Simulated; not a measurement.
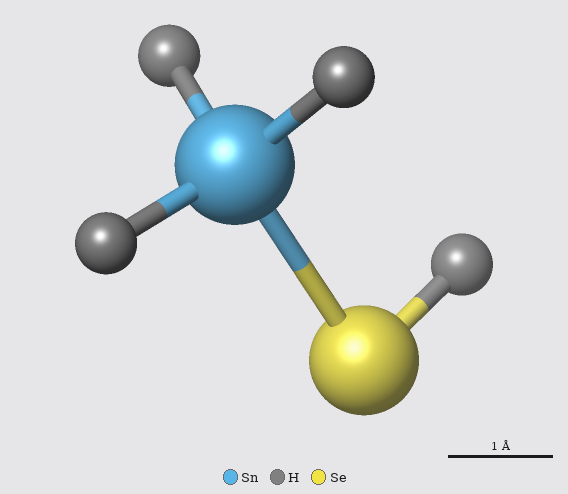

A ball-and-stick model of a molecule.

What is the molecular formula?

Answer. H₄SeSn, 6 atoms: 4 hydrogen, 1 selenium and 1 tin.

How many sets of symmetry-equivalent atoms are there?

Answer. 5: 1 Sn, 1 H, 2 H, 1 Se, 1 H.

Give the symmetry (Schoenflies symbol).

Answer. Cs.

Count the bonded pairs by element.

Answer. 3 Sn–H, 1 Se–Sn, 1 Se–H. Sticks follow a distance rule.

The parts below concern this one geometry. Atoms keep their numbers from picture to picture. The geometry was computed by an optimisation with PBE0-D4/def2-TZVP.

## Shape

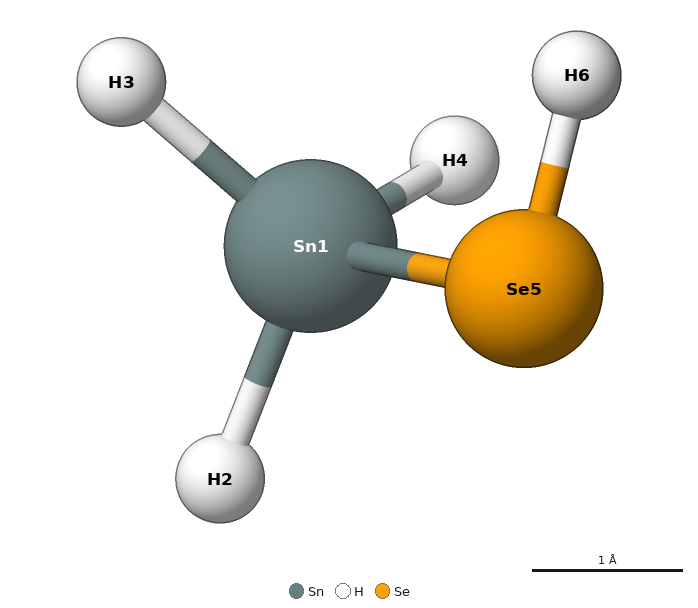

The atoms are numbered.

Which atoms are bonded, and how long are the bonds?

| bond | length (Å) |
| --- | --- |
| Sn1–H2 | 1.702 |
| Sn1–H3 | 1.705 |
| Sn1–H4 | 1.705 |
| Sn1–Se5 | 2.533 |
| Se5–H6 | 1.469 |

## Vibrations

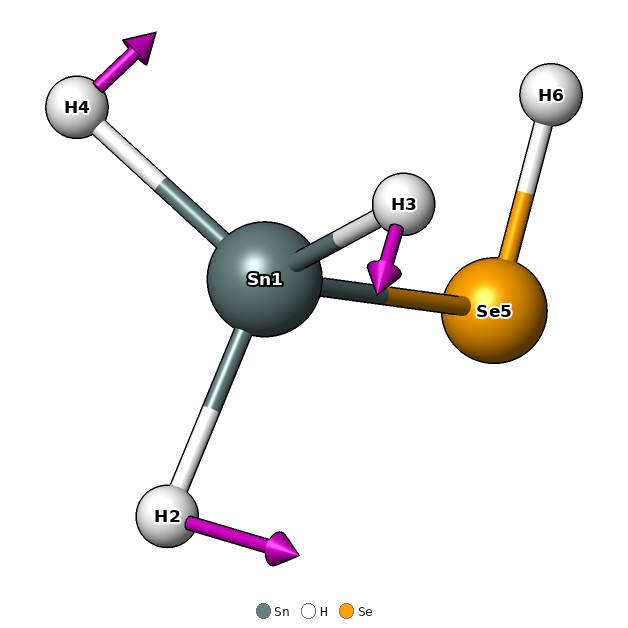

The arrows show one normal mode. Harmonic vibrations computed with RKS PBE0-D4/def2-TZVP, core potentials on Sn at a stationary point of the same level.

What kind of motion is it?

Answer. Mostly H–Sn–H bending.

Estimate its harmonic wavenumber.

Answer. 711 cm⁻¹; it is mode 7 of 12 counted from the lowest.

## Dipole moment

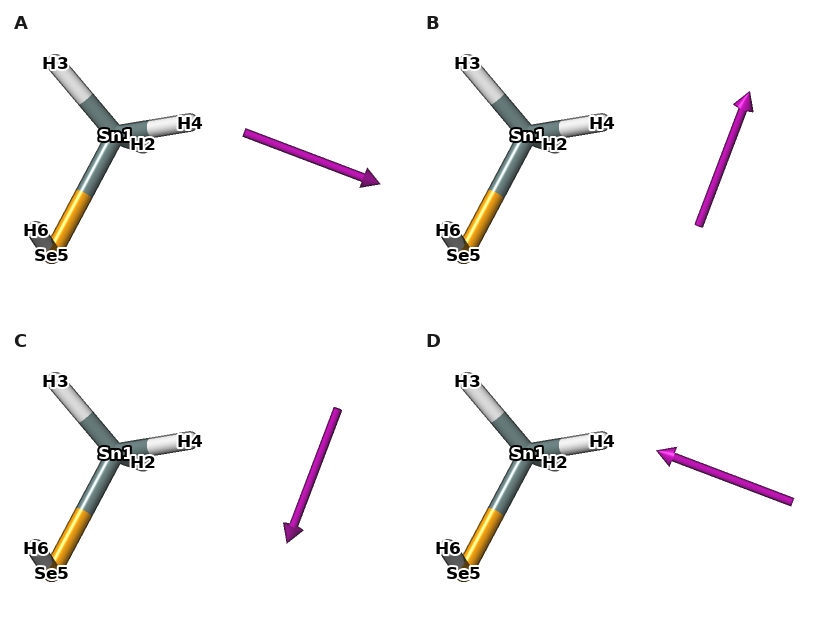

The same molecule four times, each with an arrow. Level of theory: RKS PBE0-D4/def2-TZVP, core potentials on Sn.

Which arrow points along the dipole moment, from the negative to the positive end?

Answer. B. The dipole moment is 1.31 D; it points from the side of Se5 to the side of H3, H4 (the outermost atoms at the two ends).

## Charges

The questions are on Mulliken charges. Properties computed with RKS PBE0-D4/def2-TZVP, core potentials on Sn.

List the Mulliken charges.

```csv
atom,value (e)
Sn1,0.38
H2,−0.04
H3,−0.04
H4,−0.04
Se5,−0.39
H6,0.13
```

Mulliken values depend strongly on the basis set and can even reverse the polarity of a bond.

Wall times with 6 atoms in the input: PBE0-D4/def2-TZVP relaxation, 19 s; PBE0-D4/def2-TZVP vibrational analysis, 39 s. They ran on 4 threads of Arm Neoverse V1. Launch command: `dft run in.yaml --threads 4 --pin off --events-out ev --progress --plain --max-ram 9574MiB`. The times give a sense of scale, and aren't a controlled comparison. The hosts were shared with other jobs. The program was a development build.
